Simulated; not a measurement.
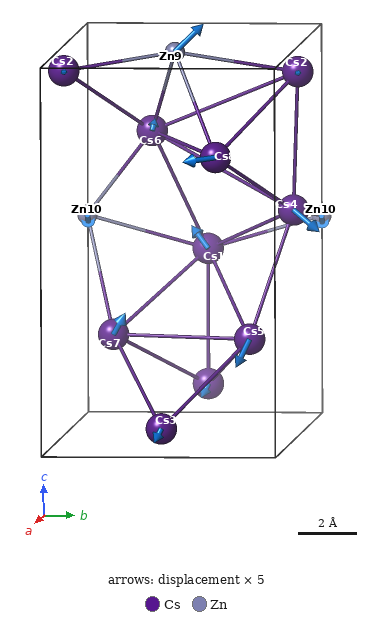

A relaxation of a crystal of Cs4Zn (a generated structure, set up in P1) (coarse preliminary run). The starting structure is drawn; blue arrows show the displacements (the part carried along by the change of the cell is left out), 5 times their true length.

A ball-and-stick model of the cell of the calculation, seen slightly off an axis.

The calculation used DFT PBE, scalar-relativistic, plane waves, PAW. (plane-wave cutoff 420 eV; k-point mesh 4 × 4 × 2; occupations gaussian; smearing width 0.2 eV; no spin polarisation; cell and atoms relaxed; force threshold 0.025 eV/Å; at most 60 steps)

### What did the optimiser do to the structure, and how much energy did it gain?

The largest move relative to the cell is that of Zn9, 0.28 Å along [0 2 1]. By element the largest moves are Zn 0.28 Å, Cs 0.26 Å. The drawn cell changes as follows: a 7.943 → 8.184 Å (+3.0 %), b 8.296 → 8.259 Å (−0.4 %), c 13.942 → 13.749 Å (−1.4 %), α 92.3° → 90.1°, β 89.3° → 90.4°, γ 110.8° → 112.5°; the volume changes by +0.1 %. Near-neighbour distances that change, for instance: Cs1–Cs4 5.474 → 4.929 Å, Cs5–Zn9 4.724 → 4.257 Å, Cs4–Cs7 5.420 → 5.047 Å, Cs2–Cs8 4.660 → 5.002 Å. The space group stays P1 (No. 1). After 3 accepted moves (4 points after the start) the energy has fallen by 14.2 meV per atom. The largest force component goes from 0.15 to 0.0064 eV/Å. Pressure: 0.06 GPa at the start and 0.00 GPa at the end. At 1 point the geometry stayed and the basis and grid were re-selected for the new cell (energy shift of less than 0.05 meV per atom at most each time).

Timing: the PBE cell relaxation behind this (10 atoms in its input) took 3.3 min on one thread of AMD EPYC 9R45 (Zen 5), with a peak memory of 1.2 GiB. Command: `dft run input.yaml --threads 1 --pin off --max-ram 2560MiB --backend cpu --events-out ev --progress --plain --runs-dir out`. The host was shared, so the time is rough. The program was a development build.
